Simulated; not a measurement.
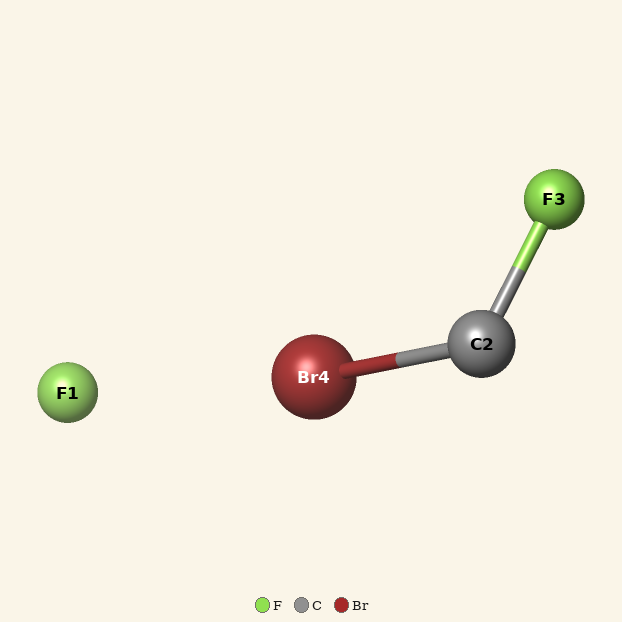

Atoms carry their numbers in the input. Charge −1, singlet. The geometry was computed by an optimisation with PBE-D4/def2-SVPD. No frequency run is at hand to confirm it as a minimum.

Give the bond lengths.

```tsv
bond	length (Å)
C2–F3	1.371
C2–Br4	1.903
```

The run behind this (4 atoms in its input) took 15 s (wall time) on 2 threads of AMD EPYC 7R13. The host was shared with other jobs. The program was a development build.
